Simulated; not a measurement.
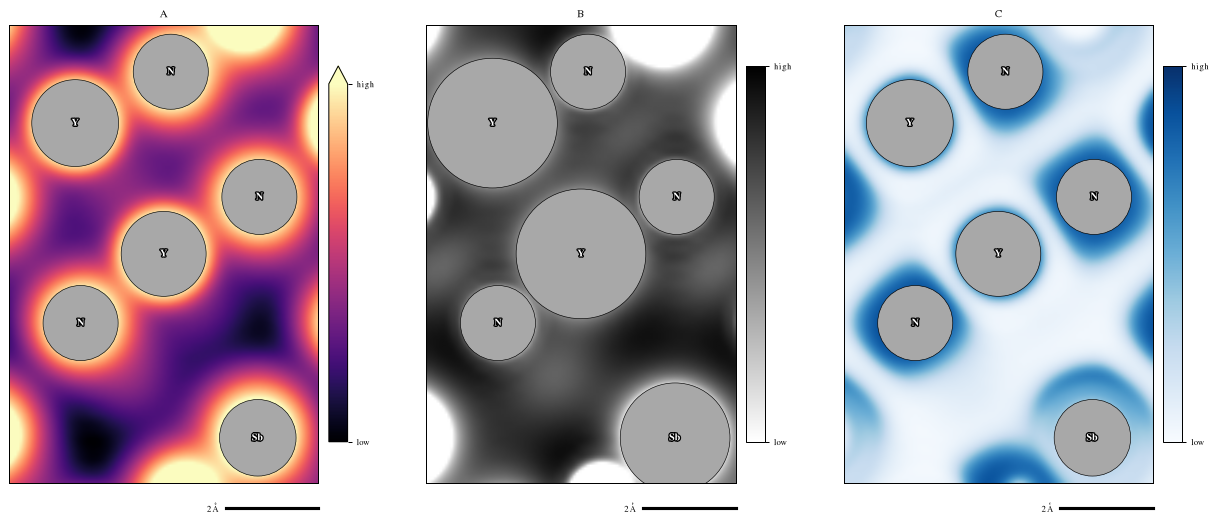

Y$_{2}$SbN$_{3}$: 3 fields on the (010) plane of the conventional cell, with unlabelled colour scales. Grey discs cover the atomic cores.

Space group P2₁/m (the run itself found P1); a cell that goes back to a database of computed crystals (as listed there, or changed since), not necessarily the ambient phase; started from the K2NaCl3-164 prototype, which need not be the ambient phase; changed on purpose from its base cell (shaken).

These are results of an electronic-structure code, DFT, PBEsol, plane waves, PAW, not measurements.

Q: Match the panels to the quantities (electron localisation function, electrostatic potential energy of an electron and valence pseudo-density).

A: Panel A: valence pseudo-density. Panel B: electrostatic potential energy of an electron (low next to the atoms, rising into the space between them). Panel C: electron localisation function.

Cost: a run of the PBEsol relaxation behind this (12 atoms in its input) took 50 s (wall time) on one NVIDIA H100 GPU, with 2 threads of AMD EPYC 7R13 (Zen 3). The host was shared, so the time is rough. The program was a development build.
